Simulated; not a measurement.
**HfZr3Se8: a closer look at a trial structure**

This session takes a relaxed cell of HfZr3Se8 and sets out to see whether it has a gap, which orbitals make up the states near it and how charge is shared, tighten the relaxation and compute its phonons.

Program: an electronic-structure code. Level of theory: DFT PBE, scalar-relativistic, plane waves, PAW. These are calculated values, not measurements.

## 1. The system as given

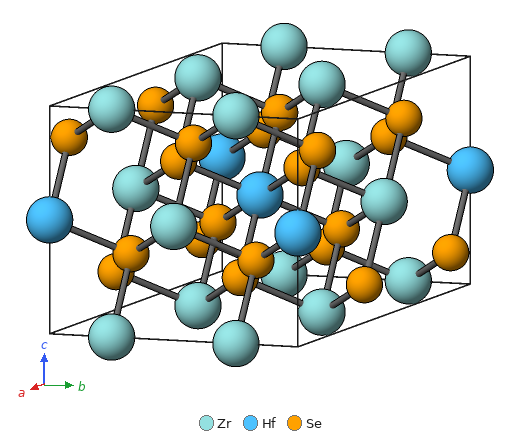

Start, viewed slightly off an axis; zirconium light teal, hafnium blue, selenium orange. Atoms on the faces are drawn again on the opposite ones. The cell drawn here is the conventional one.

As a file:

```cif
data_structure
_symmetry_space_group_name_H-M 'C2/m'
_symmetry_Int_Tables_number 12
_cell_length_a 13.8537
_cell_length_b 7.5842
_cell_length_c 6.5674
_cell_angle_alpha 90.000
_cell_angle_beta 90.005
_cell_angle_gamma 90.000
_cell_volume 690.04
loop_
_atom_site_label
_atom_site_type_symbol
_atom_site_symmetry_multiplicity
_atom_site_Wyckoff_symbol
_atom_site_fract_x
_atom_site_fract_y
_atom_site_fract_z
_atom_site_occupancy
Zr1 Zr 4 g 0.00000 0.75015 0.00000 1
Zr2 Zr 2 d 0.00000 0.50000 0.50000 1
Hf1 Hf 2 c 0.00000 0.00000 0.50000 1
Se1 Se 4 i 0.61437 0.00000 0.16638 1
Se2 Se 8 j 0.61408 0.25163 0.66560 1
Se3 Se 4 i 0.61407 0.50000 0.16911 1
```

It is the end of an earlier relaxation with the same method, from a generated guess; it needn't be the stable form of this composition. At a tolerance of 0.02 Å it has space group C2/m (No. 12); it has 28.75 Å³/atom, an uncorrected energy of -1.36 eV/atom over the elements.

## 2. Static run: bands, density of states and charges

Input file input.yaml:

```yaml
crystal:
  lattice:
    - [6.9268696, -3.7921057, 0.0]
    - [6.9268696, 3.7921057, 0.0]
    - [-0.0005469, 0.0, 6.5674425]
  atoms:
    - { symbol: Zr, position: [0.249854, 0.750146, 0.0] }
    - { symbol: Zr, position: [0.750146, 0.249854, 0.0] }
    - { symbol: Zr, position: [0.5, 0.5, 0.5] }
    - { symbol: Hf, position: [0.0, 0.0, 0.5] }
    - { symbol: Se, position: [0.614372, 0.614372, 0.166375] }
    - { symbol: Se, position: [0.362454, 0.86571, 0.665604] }
    - { symbol: Se, position: [0.11407, 0.11407, 0.169112] }
    - { symbol: Se, position: [0.86571, 0.362454, 0.665604] }
    - { symbol: Se, position: [0.88593, 0.88593, 0.830888] }
    - { symbol: Se, position: [0.637546, 0.13429, 0.334396] }
    - { symbol: Se, position: [0.385628, 0.385628, 0.833625] }
    - { symbol: Se, position: [0.13429, 0.637546, 0.334396] }
basis:
  ecutwfc: 420
kpoints:
  mp_grid: { grid: [6, 6, 6] }
  band_path:
    path:
      - [[0.0, 0.0, 0.0], [-0.32492502, 0.32492502, 0.0]]
      - [[-0.67507498, -0.32492502, 0.0], [-0.5, -0.5, 0.0], [0.0, 0.0, 0.0], [-0.5, -0.5, 0.5], [-0.67508814, -0.32491186, 0.5]]
      - [[-0.32491186, 0.32491186, 0.5], [0.0, 0.0, 0.5], [0.0, 0.0, 0.0]]
      - [[-0.5, 0.0, 0.5], [0.0, 0.0, 0.0], [-0.5, 0.0, 0.0]]
    npoints: 10
hamiltonian:
  xc: pbe
scf:
  occupations: { method: gaussian, width: 0.02 }
  n_extra_bands: 30
output:
  forces: true
  stress: true
  eigenvalues: true
  populations: true
  dos: { projected: true, de: 0.02, nscf_kmesh: { grid: [9, 9, 9] } }
  bader: false
  write_density: true
  write_potential: true
  elf: true
  volumetric_format: npy
```

Launch:

```sh
$ dft run input.yaml --threads 4 --pin off --max-ram 8192MiB --backend cpu --events-out ev --progress --plain --runs-dir out
```

The program printed:

```text
Warning: RAYON_NUM_THREADS=4 ignored (pool sized by the plan → 4); use --threads N
scf.n_extra_bands = 30 over 95 filled bands (N_el = 190.0): the run solves 125 bands
Engine: dft, x86_64-unknown-linux-gnu
Pseudopotentials: kind: paw
Pseudopotential: Zr, paw, valence charge 12, recommended cutoff 420 eV (normal), Zr.paw
Pseudopotential: Hf, paw, valence charge 26, recommended cutoff 420 eV (normal), Hf.paw
Pseudopotential: Se, paw, valence charge 16, recommended cutoff 420 eV (normal), Se.paw
Functional definition: PBE
  parameter kappa = 0.804
  parameter beta = 0.06672455060314922
  exchange = pbe_x(kappa = kappa, mu = beta*pi^2/3)
  correlation = pbe_c(beta = beta)
Crystal: 12 atoms, lattice volume = 345.020 Å³
Basis set: ecut = 420 eV, 6727 PW (Γ), exchange–correlation on 108×108×90 points (8 copies of the dense FFT grid, shifted against one another)
Bands: 125, of which v1, the nominal top of the filled ones, is band 95 counted from 1 (94 counted from 0)
Symmetry: 4 space group operations
Space group: C2/m (ITA 12), of the structure as read, at distance tolerance 7.0e-5 Å
k-points: 68 of 216
Non-local potential: Zr, projectors of the file, l = 0: 3, l = 1: 2, l = 2: 2, l = 3: 2
Non-local potential: Hf, projectors of the file, l = 0: 3, l = 1: 2, l = 2: 2, l = 3: 3
Non-local potential: Se, projectors of the file, l = 0: 2, l = 1: 2, l = 2: 3, l = 3: 1
PAW form: soft (Blöchl's): semilocal exchange-correlation on the pseudo side does not see the compensation charge
PAW one-centre angular grid: Zr, 590 points (default); XC on 64 Gauss nodes
PAW one-centre angular grid: Hf, 590 points (default); XC on 64 Gauss nodes
PAW one-centre angular grid: Se, 590 points (default); XC on 64 Gauss nodes
Initial density: superposition of atomic densities (neutral atoms: chi_scale 0, normalization atom), corrected by the library's trained network
Initial wavefunctions: pseudopotential atomic-orbital guess
Functional: x = pbe(κ = 0.804, μ = 0.2195149727645171), c = pbe(β = 0.06672455060314922)
SCF iter   1: F=—  HF=-72041.765670 eV  |F-HF|=—  |Δ(HF+E_count)|=         —  Δρ=1.27e-3  dr2=6.53e-3  ethr=1.77e-3  ⟨swp⟩=5.6  Hψ=28241  notcnv=0  defer=673
preconditioner: auto → Resta (q_TF=auto, 2.470 Å⁻¹)  ε∞=3.8  [insulator: Δε(μ)=0.430 eV  Ē_g=10.582 eV  σ=0.020 eV  W_gap=1.00  n_scr=78 (ndim 8)  ℏωp=17.7 eV  f_vac=0.188  D(μ)=0.00/eV (n_scr^D=0)  ε∞_Penn≈3.8]
SCF iter   2: F=—  HF=-72041.765111 eV  |F-HF|=—  |Δ(HF+E_count)|=   5.59e-4  Δρ=7.32e-4  dr2=1.02e-3  ethr=3.44e-6  ⟨swp⟩=2.1  Hψ=13530  notcnv=0  defer=1445
SCF iter   3: F=—  HF=-72041.765944 eV  |F-HF|=—  |Δ(HF+E_count)|=   8.34e-4  Δρ=3.11e-4  dr2=2.99e-4  ethr=5.37e-7  ⟨swp⟩=2.5  Hψ=11158  notcnv=0  defer=1445
SCF iter   4: F=—  HF=-72041.766293 eV  |F-HF|=—  |Δ(HF+E_count)|=   3.49e-4  Δρ=5.92e-5  dr2=1.67e-5  ethr=1.57e-7  ⟨swp⟩=2.0  Hψ=9504  notcnv=0  defer=1445
SCF iter   5: F=—  HF=-72041.766315 eV  |F-HF|=—  |Δ(HF+E_count)|=   2.18e-5  Δρ=3.73e-5  dr2=6.67e-6  ethr=8.79e-9  ⟨swp⟩=2.1  Hψ=13320  notcnv=0  defer=1445
SCF iter   6: F=—  HF=-72041.766323 eV  |F-HF|=—  |Δ(HF+E_count)|=   8.00e-6  Δρ=1.55e-5  dr2=1.88e-6  ethr=3.51e-9  ⟨swp⟩=2.0  Hψ=13312  notcnv=0  defer=1445
SCF iter   7: F=—  HF=-72041.766325 eV  |F-HF|=—  |Δ(HF+E_count)|=   1.59e-6  Δρ=5.36e-6  dr2=1.46e-7  ethr=9.88e-10  ⟨swp⟩=2.0  Hψ=10320  notcnv=0  defer=1445
SCF iter   8: F=-72041.766325 eV  HF=-72041.766325 eV  |F-HF|=1.36e-8  |Δ(HF+E_count)|=   3.30e-7  Δρ=2.18e-6  dr2=4.40e-8  ethr=5.26e-11  ⟨swp⟩=15.1  Hψ=61487  notcnv=0
SCF 1 converged in 8 iterations: F = -72041.766325 eV  dr2 = 4.40e-8
NSCF: frozen V_eff on 94 k-points
NSCF: frozen V_eff on 205 k-points
SCF converged after 8 iterations
Free energy (F): -72041.766325 eV
Harris-Foulkes:  -72041.766325 eV  (|F-HF|=1.36e-8)
Internal energy: -72041.766325 eV  (E = F + TS)
E sigma→0 (E₀):  -72041.766325 eV
Fermi energy:    7.739270 eV
--- Per-component energies (eV) ---
  E_band       = -3904.950641
  E_kinetic    = 2364.040883
  E_local      = -34083.499952  (includes V_loc(G=0)·N_el)
  E_nonlocal   = -5778.859750
  E_hartree    = 16137.461721
  E_xc         = -1619.973855
  E_vxc        = -1625.589374  (∫ρ·V_xc dr)
  E_paw        = -31074.077511  (= ΣΔE_a)
  E_vpaw       = 2944.033382  (= ΣTr[D̂ρ^β])
  E_aug_tail   = -0.004676  (compensation charges beyond the density's cutoff)
  E_ewald      = -17986.853185
  E_smearing   = -0.000000  (= −TS)
  E_closure    = 0.000000  (closes the sum)
  Σ components = -72041.766325   (vs F -72041.766325, Δ=0.00e0)
--- Forces (eV/Å), atoms counted from 1 ---
  atom   1  Zr     0.00000000     0.00005605     0.00000000
  atom   2  Zr     0.00000000    -0.00005605    -0.00000000
  atom   3  Zr     0.00000000     0.00000000    -0.00000000
  atom   4  Hf     0.00000000     0.00000000     0.00000000
  atom   5  Se     0.00101505    -0.00000000     0.00008367
  atom   6  Se    -0.00043387     0.00118817    -0.00025997
  atom   7  Se     0.00019470    -0.00000000     0.00171923
  atom   8  Se    -0.00043387    -0.00118817    -0.00025997
  atom   9  Se    -0.00019470     0.00000000    -0.00171923
  atom  10  Se     0.00043387    -0.00118817     0.00025997
  atom  11  Se    -0.00101505     0.00000000    -0.00008367
  atom  12  Se     0.00043387     0.00118817     0.00025997
  max |Σ_I F_I| component: 3.79e-19 eV/Å
--- Stress (GPa, compression-positive) ---
        0.003243       0.000000       0.001810
        0.000000      -0.000873      -0.000000
        0.001809      -0.000000      -0.002459
  P = ⅓ Tr σ = -0.0000 GPa (-0.000 kbar)
--- Band table (eV; the first three rows and the last of 68) ---
  k-point 0: bands = ["-54.9982", "-41.9615", "-41.9531", "-41.9500", "-39.2982", "-39.2973", "-39.2972", "-39.2964", "-39.2914", "-39.2914", "-39.2911", "-39.2911", "-39.2906", "-39.2903", "-39.2850", "-39.2847", "-39.2846", "-39.2842", "-39.2837", "-39.2832", "-39.2827", "-39.2824", "-39.2823", "-39.2819", "-39.2812", "-39.2806", "-39.2782", "-39.2780", "-39.2778", "-39.2777", "-39.2772", "-39.2771", "-39.2770", "-39.2770", "-39.2768", "-39.2768", "-39.2762", "-39.2762", "-39.2753", "-39.2752", "-39.2752", "-39.2752", "-39.2746", "-39.2744", "-23.6342", "-23.6340", "-23.6243", "-20.0398", "-20.0320", "-19.9836", "-19.9795", "-19.9648", "-19.9528", "-19.9470", "-19.9132", "-19.9043", "-5.5181", "-4.9949", "-4.9888", "-4.9836", "-4.9693", "-4.9557", "-4.9513", "-4.9509", "-4.6230", "-4.4818", "-4.4817", "-4.4553", "-4.4550", "-4.4146", "-4.2828", "2.9051", "3.1778", "3.5983", "3.7070", "3.9783", "4.0172", "4.4345", "4.8688", "4.9352", "4.9746", "5.0269", "5.0320", "5.1187", "5.1668", "5.2217", "5.3333", "5.3683", "5.7426", "5.9920", "6.0484", "6.3901", "6.9841", "7.5276", "7.5280", "8.0942", "8.7067", "8.7182", "9.0641", "9.1658", "9.3962", "9.4465", "9.6055", "10.2732", "10.3008", "10.5025", "10.6416", "11.4981", "11.6958", "11.8915", "11.9897", "12.0678", "12.3751", "12.4246", "12.6204", "12.8083", "12.9458", "13.2245", "14.0076", "14.5456", "14.5765", "14.7281", "14.8817", "15.4311", "15.7552"]
  k-point 1: bands = ["-54.9982", "-41.9611", "-41.9535", "-41.9500", "-39.2981", "-39.2973", "-39.2972", "-39.2964", "-39.2914", "-39.2914", "-39.2911", "-39.2911", "-39.2906", "-39.2903", "-39.2849", "-39.2848", "-39.2845", "-39.2842", "-39.2837", "-39.2832", "-39.2825", "-39.2824", "-39.2822", "-39.2819", "-39.2812", "-39.2807", "-39.2782", "-39.2780", "-39.2778", "-39.2777", "-39.2772", "-39.2771", "-39.2770", "-39.2770", "-39.2769", "-39.2768", "-39.2762", "-39.2762", "-39.2753", "-39.2753", "-39.2752", "-39.2752", "-39.2746", "-39.2744", "-23.6342", "-23.6340", "-23.6243", "-20.0477", "-20.0180", "-19.9938", "-19.9816", "-19.9547", "-19.9513", "-19.9455", "-19.9199", "-19.9048", "-5.4575", "-4.9948", "-4.9866", "-4.9842", "-4.9693", "-4.9557", "-4.9513", "-4.9509", "-4.6446", "-4.5568", "-4.5475", "-4.4742", "-4.3618", "-4.3473", "-4.3396", "3.0236", "3.2895", "3.3902", "3.4612", "4.0654", "4.0797", "4.3655", "4.8702", "4.8932", "4.9620", "5.0041", "5.0647", "5.1475", "5.2506", "5.2688", "5.4388", "5.5148", "5.8970", "6.0723", "6.1020", "6.3861", "6.9362", "7.0818", "7.2768", "8.1353", "8.7518", "8.7610", "8.8212", "9.0030", "9.2615", "9.8919", "9.9043", "10.2488", "10.3200", "10.5204", "10.5812", "11.5906", "11.6084", "11.8545", "11.9540", "12.2907", "12.3459", "12.4401", "12.6277", "12.9793", "13.4244", "13.5615", "13.7876", "13.9042", "13.9600", "14.2068", "14.3315", "15.7517", "15.9703"]
  k-point 2: bands = ["-54.9982", "-41.9602", "-41.9544", "-41.9500", "-39.2980", "-39.2974", "-39.2972", "-39.2964", "-39.2914", "-39.2914", "-39.2911", "-39.2911", "-39.2906", "-39.2903", "-39.2849", "-39.2848", "-39.2845", "-39.2843", "-39.2836", "-39.2833", "-39.2825", "-39.2823", "-39.2821", "-39.2819", "-39.2815", "-39.2807", "-39.2782", "-39.2780", "-39.2778", "-39.2777", "-39.2772", "-39.2771", "-39.2770", "-39.2769", "-39.2769", "-39.2767", "-39.2762", "-39.2762", "-39.2753", "-39.2753", "-39.2752", "-39.2752", "-39.2746", "-39.2744", "-23.6341", "-23.6340", "-23.6243", "-20.0531", "-20.0081", "-19.9963", "-19.9762", "-19.9599", "-19.9480", "-19.9370", "-19.9329", "-19.9060", "-5.2905", "-4.9954", "-4.9909", "-4.9818", "-4.9693", "-4.9557", "-4.9514", "-4.9509", "-4.7511", "-4.6265", "-4.6139", "-4.4786", "-4.4338", "-4.2837", "-4.2783", "2.9278", "3.1483", "3.5022", "3.6854", "4.1530", "4.1672", "4.3449", "4.5693", "4.5994", "5.0070", "5.0431", "5.1065", "5.1148", "5.1423", "5.2036", "5.8874", "6.0669", "6.1347", "6.1941", "6.2042", "6.3517", "6.4094", "6.8639", "7.1288", "8.2397", "8.2554", "8.2650", "8.6476", "9.4307", "9.5673", "9.9813", "10.1380", "10.2006", "10.3884", "10.4913", "10.5989", "11.3773", "11.8688", "11.9471", "11.9509", "12.2423", "12.2635", "12.8479", "12.9064", "13.0823", "13.1092", "13.3101", "13.3876", "13.7098", "13.9696", "14.3278", "14.4298", "15.2754", "15.3110"]
  k-point 67: bands = ["-54.9982", "-41.9596", "-41.9550", "-41.9500", "-39.2980", "-39.2975", "-39.2972", "-39.2964", "-39.2914", "-39.2914", "-39.2911", "-39.2911", "-39.2906", "-39.2903", "-39.2849", "-39.2849", "-39.2845", "-39.2844", "-39.2835", "-39.2834", "-39.2825", "-39.2820", "-39.2820", "-39.2819", "-39.2817", "-39.2807", "-39.2782", "-39.2780", "-39.2778", "-39.2777", "-39.2772", "-39.2771", "-39.2770", "-39.2769", "-39.2769", "-39.2767", "-39.2762", "-39.2761", "-39.2753", "-39.2753", "-39.2752", "-39.2752", "-39.2746", "-39.2744", "-23.6342", "-23.6340", "-23.6243", "-20.0547", "-20.0133", "-19.9804", "-19.9692", "-19.9675", "-19.9512", "-19.9479", "-19.9265", "-19.9071", "-5.0549", "-5.0099", "-5.0003", "-4.9804", "-4.9693", "-4.9557", "-4.9514", "-4.9509", "-4.8415", "-4.6273", "-4.6134", "-4.5569", "-4.5223", "-4.2852", "-4.2816", "2.8618", "3.0615", "3.9258", "3.9815", "4.1899", "4.2520", "4.4244", "4.4466", "4.9573", "4.9890", "5.1132", "5.1184", "5.1286", "5.1345", "5.1861", "5.2141", "5.7349", "5.7490", "6.3754", "6.4039", "6.5494", "6.5495", "6.5726", "6.5826", "8.0708", "8.1164", "8.3495", "8.4589", "9.7251", "9.8950", "10.1212", "10.1652", "10.1921", "10.4656", "10.6216", "10.6644", "11.1127", "11.3303", "11.8507", "12.0206", "12.3596", "12.3739", "12.6742", "12.7882", "13.2002", "13.2489", "13.8162", "14.1771", "14.2508", "14.2537", "14.5535", "14.7300", "15.5271", "15.6198"]
--- Löwdin populations: 12 sites ---
  site symbol       q [e]
     0     Zr     11.2396
     1     Zr     11.2396
     2     Zr     11.2386
     3     Hf     25.2896
     4     Se     16.3111
     5     Se     16.3066
     6     Se     16.3052
     7     Se     16.3066
     8     Se     16.3052
     9     Se     16.3066
    10     Se     16.3111
    11     Se     16.3066
  spilling = 0.002809 (of n_electrons = 190.000000)
```

Run time: 2.5 min. Hardware: 4 threads of Intel Xeon Platinum 8488C (Sapphire Rapids), shared host; peak memory 4.9 GiB.

Site by site:

```
atom  Löwdin electrons
 Zr1             11.24
 Zr2             11.24
 Zr3             11.24
 Hf4             25.29
 Se5             16.31
 Se6             16.31
 Se7             16.31
 Se8             16.31
 Se9             16.31
Se10             16.31
Se11             16.31
Se12             16.31
```

The Löwdin counts miss 0.53 of the 190 electrons, which the atomic orbitals do not span, so they are no charges.

From bands.tsv, the levels nearest the gap at the path's corners, in eV from the valence-band top:

| point | band 92 | band 93 | band 94 | band 95 | band 96 | band 97 | band 98 | band 99 |
| --- | --- | --- | --- | --- | --- | --- | --- | --- |
| Γ | -1.14 | -0.54 | 0.00 | 0.00 | 0.57 | 1.18 | 1.19 | 1.54 |
| C | -1.33 | -1.07 | -0.75 | -0.71 | 1.24 | 1.34 | 1.45 | 1.56 |
| C2 | -1.33 | -1.07 | -0.75 | -0.71 | 1.24 | 1.34 | 1.45 | 1.56 |
| Y2 | -1.29 | -1.05 | -0.04 | -0.04 | 0.43 | 1.18 | 1.18 | 1.63 |
| Γ | -1.14 | -0.54 | 0.00 | 0.00 | 0.57 | 1.18 | 1.19 | 1.54 |
| M2 | -0.98 | -0.98 | -0.96 | -0.95 | 0.54 | 0.59 | 0.82 | 0.93 |
| D | -1.35 | -1.34 | -0.97 | -0.93 | 0.95 | 0.98 | 1.48 | 1.54 |
| D2 | -1.35 | -1.34 | -0.97 | -0.93 | 0.95 | 0.98 | 1.48 | 1.54 |
| A | -0.99 | -0.97 | -0.68 | -0.67 | 0.42 | 0.45 | 0.85 | 0.96 |
| Γ | -1.14 | -0.54 | 0.00 | 0.00 | 0.57 | 1.18 | 1.19 | 1.54 |
| L2 | -1.16 | -1.13 | -0.96 | -0.93 | 1.08 | 1.20 | 1.24 | 1.40 |
| Γ | -1.14 | -0.54 | 0.00 | 0.00 | 0.57 | 1.18 | 1.19 | 1.54 |
| V2 | -1.22 | -1.22 | -0.68 | -0.67 | 1.35 | 1.46 | 1.64 | 1.65 |

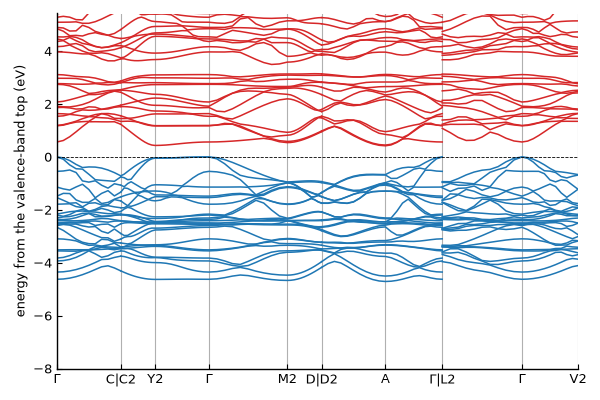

Bands along the path; filled bands blue, empty bands red. Deeper bands lie below the window drawn.

Counts of states by energy window (eV from the valence-band top), total and by projection:

```csv
from,to,total,Zr 4d,Hf 5d,Se 4p
-4,-3,12.24,1.82,0.64,8.71
-3,-2,17.04,3.79,1.19,11.41
-2,-1,11.03,0.93,0.29,9.36
-1,0,4.29,0.30,0.08,3.81
0,1,2.48,1.56,0.30,0.48
1,2,7.90,5.11,0.96,1.53
2,3,11.55,6.80,2.37,1.95
3,4,5.55,2.57,1.09,1.26
4,5,9.41,3.97,0.97,3.12
5,6,5.43,0.69,1.03,1.11
```

Below -4 eV lie 145 or so more states.

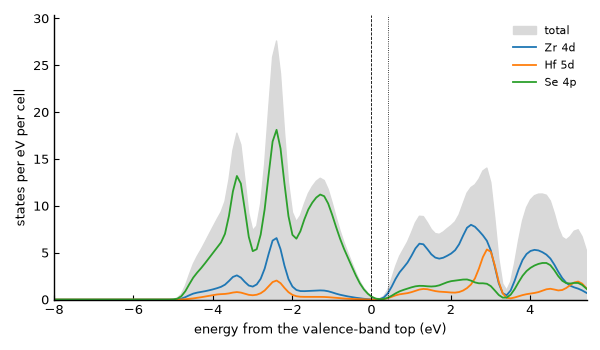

Total and projected density of states, smoothed over about 0.40 eV. The dotted line marks the lowest empty level found on the path.

The maps below are laid out on this run's own conventional cell (a, b, c = 13.854, 7.584, 6.567 Å).

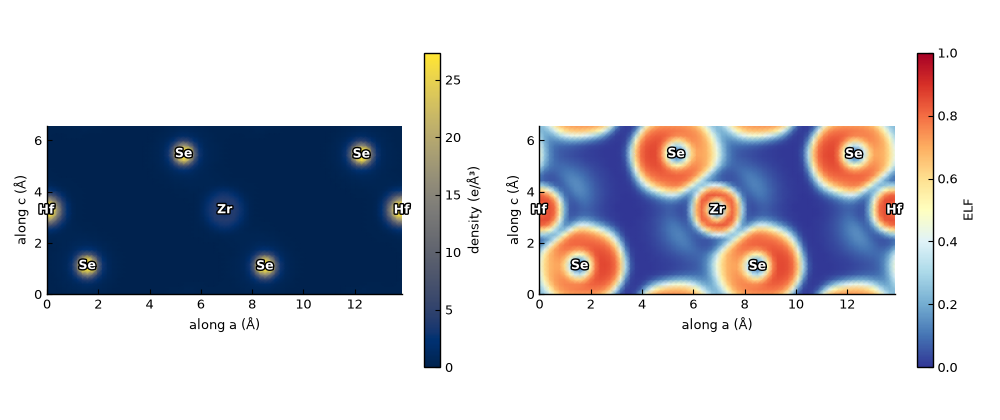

Density (left) and ELF (right) in a lattice plane of the grid's cell (edges 13.85 and 6.57 Å, at 0.000 of the third edge), which holds Zr and Hf and Se. Only atoms in the plane are labelled; the density scale stops at 27.34 e/Å³. Both are smooth fields of the valence electrons: close to the nuclei they are not physical.

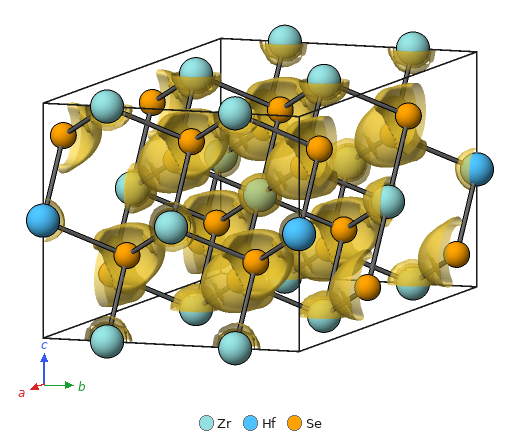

Surface of ELF = 0.80, drawn in one cell.

Maxima of ELF outside the ion cores: 0.86 beside Se, off the lines to its neighbours, 1.0 Å from Se.

[end of part 1 of 3]
